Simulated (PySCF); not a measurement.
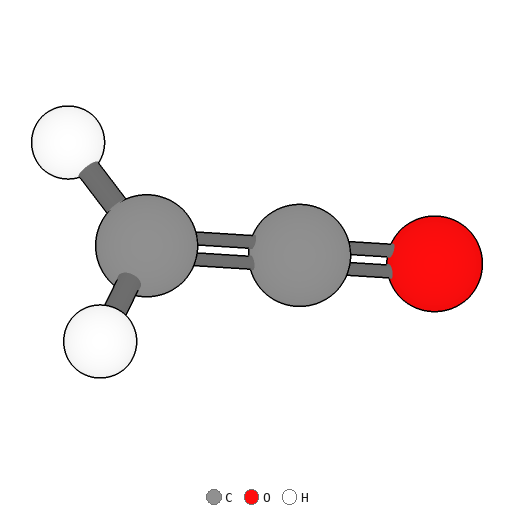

Computed geometry: PBE0-D3(BJ)/def2-SVP optimisation. No frequency run is at hand to confirm it as a minimum.

Give the structural formula.

SMILES: C=C=O

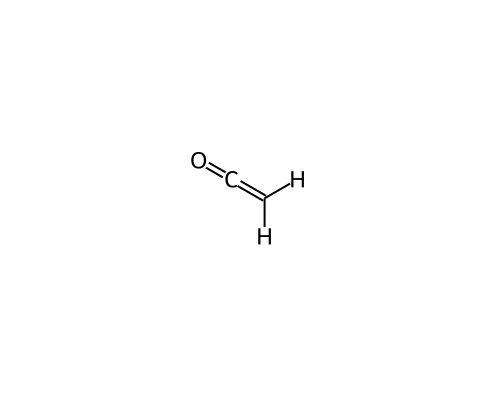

Cost: the PBE0-D3(BJ)/def2-SVP geometry optimisation behind this (5 atoms in its input) took 4.5 s (wall time) on one thread (processor not recorded).
